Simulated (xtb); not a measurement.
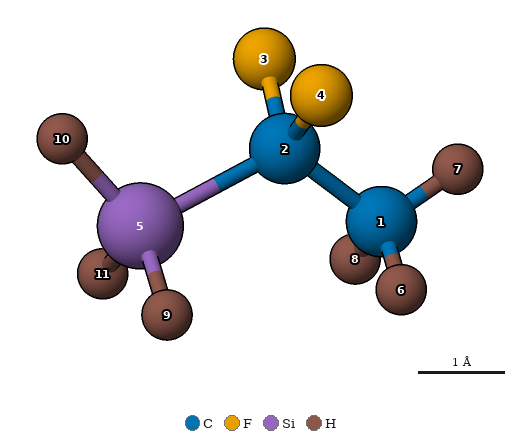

**Figure 1.** The structure as given in the input (ball-and-stick view, seen at a tilt; atoms are numbered from 1 in the order of the input). Bond lengths as drawn: C–C 1.52 Å, C–F 1.38 Å, C–H 1.09 Å, C–Si 1.94 Å and H–Si 1.46 Å.

**Geometry relaxation, with input and output: C2H6F2Si (part 1 of 2)**

System: C2H6F2Si, SMILES CC(F)(F)[SiH3].
Method: GFN2-xTB (xtb 6.7.1).

The geometry comes from this level: GFN2-xTB.

Input (start.xyz):
```
11

C     -0.48795    -1.23758     0.55778
C      0.34590    -0.37708    -0.36978
F      0.07620    -0.73250    -1.67252
F      1.67437    -0.70017    -0.20581
Si     0.14917     1.54559    -0.19504
H     -0.23861    -1.00162     1.58844
H     -0.28759    -2.29163     0.37245
H     -1.54143    -1.03739     0.38350
H      0.52517     1.85931     1.18137
H      1.04377     2.14454    -1.17683
H     -1.25900     1.82852    -0.46357
```

File xtb.inp:
```
$chrg 0
$spin 0
$end
```

Machine: 1 thread of Intel Xeon @ 2.70GHz, 189 GiB of memory available, shared host.

Launched with:
```bash
xtb start.xyz --gfn 2 --input xtb.inp -o vtight -P 1 > xtb.out
```

Log:
```
* xtb version 6.7.1
   ID    Z sym.   atoms
    1    6 C      1, 2
    2    9 F      3, 4
    3   14 Si     5
    4    1 H      6-11

           -------------------------------------------------
          |                Calculation Setup                |
           -------------------------------------------------

          program call               : xtb start.xyz --gfn 2 --input xtb.inp -o vtight -P 1
          coordinate file            : start.xyz
          omp threads                :                     1

           -------------------------------------------------
          |                 G F N 2 - x T B                 |
           -------------------------------------------------

      * Hamiltonian:
        H0-scaling (s, p, d)           1.850000    2.230000    2.230000
        zeta-weighting                 0.500000
      * Dispersion:
        s8                             2.700000
        a1                             0.520000
        a2                             5.000000
        s9                             5.000000
      * Repulsion:
        kExp                           1.500000    1.000000
        rExp                           1.000000
      * Coulomb:
        alpha                          2.000000
        third order                    shell-resolved
        anisotropic                    true
        a3                             3.000000
        a5                             4.000000
        cn-shift                       1.200000
        cn-exp                         4.000000
        max-rad                        5.000000

          ...................................................
          :                      SETUP                      :
          :.................................................:
          :  # basis functions                  32          :
          :  # atomic orbitals                  31          :
          :  # shells                           17          :
          :  # electrons                        32          :
          :  max. iterations                   250          :
          :  Hamiltonian                  GFN2-xTB          :
          :  restarted?                      false          :
          :  GBSA solvation                  false          :
          :  PC potential                    false          :
          :  electronic temp.          300.0000000     K    :
          :  accuracy                    1.0000000          :
          :  -> integral cutoff          0.2500000E+02      :
          :  -> integral neglect         0.1000000E-07      :
          :  -> SCF convergence          0.1000000E-05 Eh   :
          :  -> wf. convergence          0.1000000E-03 e    :
          :  Broyden damping             0.4000000          :
          :  net charge                          0          :
          :  unpaired electrons                  0          :
          ...................................................

 iter      E             dE          RMSdq      gap      omega  full diag
   1    -18.5759343 -0.185759E+02  0.591E+00    5.62       0.0  T
   2    -18.6538962 -0.779619E-01  0.395E+00    4.97       1.0  T
   3    -18.6553753 -0.147903E-02  0.198E+00    5.17       1.0  T
   4    -18.6555723 -0.197062E-03  0.907E-01    5.47       1.0  T
   5    -18.6561700 -0.597713E-03  0.273E-01    5.40       1.0  T
   6    -18.6561931 -0.230682E-04  0.126E-01    5.36       1.0  T
   7    -18.6562179 -0.248039E-04  0.549E-02    5.35       1.0  T
   8    -18.6562207 -0.280654E-05  0.652E-03    5.35       4.6  T
   9    -18.6562207  0.336472E-07  0.456E-03    5.36       6.6  T
  10    -18.6562207 -0.435907E-07  0.405E-04    5.35      74.5  T
  11    -18.6562207 -0.304826E-09  0.114E-04    5.35     263.9  T

   *** convergence criteria satisfied after 11 iterations ***

         #    Occupation            Energy/Eh            Energy/eV
      -------------------------------------------------------------
         1        2.0000           -0.8212507             -22.3474
       ...           ...                  ...                  ...
        10        2.0000           -0.4925758             -13.4037
        11        2.0000           -0.4867241             -13.2444
        12        2.0000           -0.4818230             -13.1111
        13        2.0000           -0.4666631             -12.6985
        14        2.0000           -0.4563331             -12.4175
        15        2.0000           -0.4544930             -12.3674
        16        2.0000           -0.4100001             -11.1567 (HOMO)
        17                         -0.2132155              -5.8019 (LUMO)
        18                         -0.2075871              -5.6487
        19                         -0.2047421              -5.5713
        20                         -0.1169809              -3.1832
        21                         -0.1121972              -3.0530
       ...                                ...                  ...
        31                          0.6584167              17.9164
      -------------------------------------------------------------
                  HL-Gap            0.1967846 Eh            5.3548 eV
             Fermi-level           -0.3116078 Eh           -8.4793 eV

 SCC (total)                   0 d,  0 h,  0 min,  0.028 sec
 SCC setup                      ...        0 min,  0.001 sec (  2.370%)
 Dispersion                     ...        0 min,  0.000 sec (  1.183%)
 classical contributions        ...        0 min,  0.000 sec (  0.123%)
 integral evaluation            ...        0 min,  0.003 sec ( 12.491%)
 iterations                     ...        0 min,  0.015 sec ( 55.164%)
 molecular gradient             ...        0 min,  0.007 sec ( 25.262%)
 printout                       ...        0 min,  0.001 sec (  1.943%)

         :::::::::::::::::::::::::::::::::::::::::::::::::::::
         ::                     SUMMARY                     ::
         :::::::::::::::::::::::::::::::::::::::::::::::::::::
         :: total energy             -18.536506099624 Eh    ::
         :: gradient norm              0.000462549751 Eh/a0 ::
         :: HOMO-LUMO gap              5.354780246870 eV    ::
         ::.................................................::
         :: SCC energy               -18.656215762805 Eh    ::
         :: -> isotropic ES            0.043181409191 Eh    ::
         :: -> anisotropic ES          0.000839646606 Eh    ::
         :: -> anisotropic XC         -0.006647706951 Eh    ::
         :: -> dispersion             -0.005698614791 Eh    ::
         :: repulsion energy           0.119709663181 Eh    ::
         :: add. restraining           0.000000000000 Eh    ::
         :: total charge               0.000000000000 e     ::
         :::::::::::::::::::::::::::::::::::::::::::::::::::::

      -----------------------------------------------------------
     |                   =====================                   |
     |                        A N C O P T                        |
     |                   =====================                   |
     |               Approximate Normal Coordinate               |
     |                Rational Function Optimizer                |
      -----------------------------------------------------------
      -----------------------------------------------------------
     |                   =====================                   |
     |                        A N C O P T                        |
     |                   =====================                   |
     |               Approximate Normal Coordinate               |
     |                Rational Function Optimizer                |
      -----------------------------------------------------------

          ...................................................
          :                      SETUP                      :
          :.................................................:
          :   optimization level         verytight          :
          :   max. optcycles                   220          :
          :   ANC micro-cycles                  20          :
          :   degrees of freedom                27          :
          :.................................................:
          :   RF solver                   davidson          :
          :   write xtbopt.log                true          :
          :   linear?                        false          :
          :   energy convergence         0.1000000E-06 Eh   :
          :   grad. convergence          0.2000000E-03 Eh/α :
          :   maxmium RF displ.          1.0000000          :
          :   Hlow (freq-cutoff)         0.1000000E-01      :
          :   Hmax (freq-cutoff)         5.0000000          :
          :   S6 in model hess.         20.0000000          :
          ...................................................

generating ANC from exact Hessian ...
Using Lindh-Hessian (1995)
 Shifting diagonal of input Hessian by    7.4420120167374617E-003
 Lowest  eigenvalues of input Hessian
    0.000000    0.000000    0.000000    0.000000    0.000000    0.000000
    0.010000    0.012908    0.015002    0.020525    0.021211    0.024930
    0.034903    0.039139    0.050754    0.056504    0.060062    0.087119
 Highest eigenvalues
    0.636539    1.063218    1.151582    1.157604    1.371501    1.459848

........................................................................
.............................. CYCLE    1 ..............................
........................................................................

 iter      E             dE          RMSdq      gap      omega  full diag
   1    -18.6562207 -0.186562E+02  0.599E-05    5.35       0.0  T
   2    -18.6562207 -0.696687E-11  0.544E-05    5.35     553.8  T
   3    -18.6562207 -0.146727E-11  0.355E-05    5.35     848.4  T
     SCC iter.                  ...        0 min,  0.002 sec
     gradient                   ...        0 min,  0.004 sec
 * total energy  :   -18.5365061 Eh     change       -0.1096367E-10 Eh
   gradient norm :     0.0004626 Eh/α   predicted     0.0000000E+00 (-100.00%)
   displ. norm   :     0.0061305 α      lambda       -0.5593212E-06
   maximum displ.:     0.0039306 α      in ANC's #3, #6, #2, ...

........................................................................
.............................. CYCLE    2 ..............................
........................................................................

 iter      E             dE          RMSdq      gap      omega  full diag
   1    -18.6562500 -0.186563E+02  0.125E-02    5.35       0.0  T
   2    -18.6562500 -0.944694E-08  0.800E-03    5.35       3.8  T
   3    -18.6562500  0.311108E-08  0.190E-03    5.35      15.9  T
   4    -18.6562500 -0.710900E-08  0.560E-04    5.35      53.8  T
   5    -18.6562500 -0.770335E-10  0.143E-04    5.35     211.6  T
     SCC iter.                  ...        0 min,  0.003 sec
     gradient                   ...        0 min,  0.004 sec
 * total energy  :   -18.5365065 Eh     change       -0.4113892E-06 Eh
   gradient norm :     0.0001155 Eh/α   predicted    -0.2800908E-06 ( -31.92%)
   displ. norm   :     0.0039077 α      lambda       -0.1265473E-06
   maximum displ.:     0.0030267 α      in ANC's #3, #5, #4, ...

........................................................................
.............................. CYCLE    3 ..............................
........................................................................

 iter      E             dE          RMSdq      gap      omega  full diag
   1    -18.6562564 -0.186563E+02  0.565E-03    5.35       0.0  T
   2    -18.6562564 -0.123990E-08  0.367E-03    5.35       8.2  T
   3    -18.6562564 -0.286541E-09  0.532E-04    5.35      56.7  T
   4    -18.6562564 -0.193872E-09  0.264E-04    5.35     114.2  T
     SCC iter.                  ...        0 min,  0.002 sec
     gradient                   ...        0 min,  0.004 sec
 * total energy  :   -18.5365066 Eh     change       -0.1081408E-06 Eh
   gradient norm :     0.0000913 Eh/α   predicted    -0.6242993E-07 ( -42.27%)
   displ. norm   :     0.0042121 α      lambda       -0.7280964E-07
   maximum displ.:     0.0031642 α      in ANC's #3, #5, #1, ...

........................................................................
.............................. CYCLE    4 ..............................
........................................................................

 iter      E             dE          RMSdq      gap      omega  full diag
   1    -18.6562457 -0.186562E+02  0.253E-03    5.36       0.0  T
   2    -18.6562457 -0.425537E-09  0.164E-03    5.36      18.3  T
   3    -18.6562457 -0.952411E-10  0.222E-04    5.36     135.9  T
   4    -18.6562457 -0.562999E-10  0.126E-04    5.36     239.0  T
     SCC iter.                  ...        0 min,  0.003 sec
     gradient                   ...        0 min,  0.004 sec
 * total energy  :   -18.5365067 Eh     change       -0.8452015E-07 Eh
   gradient norm :     0.0000899 Eh/α   predicted    -0.3547362E-07 ( -58.03%)
   displ. norm   :     0.0086581 α      lambda       -0.1110143E-06
   maximum displ.:     0.0058218 α      in ANC's #3, #5, #1, ...

   *** GEOMETRY OPTIMIZATION CONVERGED AFTER 4 ITERATIONS ***

------------------------------------------------------------------------
 total energy gain   :        -0.0000006 Eh       -0.0004 kcal/mol
 total RMSD          :         0.0036523 a0        0.0019 Å
 total power (kW/mol):        -0.0003965 (step)   -0.0396 (real)
------------------------------------------------------------------------

 ANCopt (total)                0 d,  0 h,  0 min,  0.040 sec
 optimizer setup                ...        0 min,  0.000 sec (  0.330%)
 model hessian                  ...        0 min,  0.003 sec (  7.513%)
 ANC generation                 ...        0 min,  0.001 sec (  1.677%)
 coordinate transformation      ...        0 min,  0.000 sec (  0.133%)
 single point calculation       ...        0 min,  0.035 sec ( 86.462%)
 optimization log               ...        0 min,  0.000 sec (  1.018%)
 hessian update                 ...        0 min,  0.000 sec (  0.076%)
 rational function              ...        0 min,  0.001 sec (  1.514%)

================
 final structure:
================
```

The xtb run behind this (11 atoms in its input) took 0.16 s on one thread of Intel Xeon at 2.7 GHz. The machine was shared with other jobs, which can slow a run.
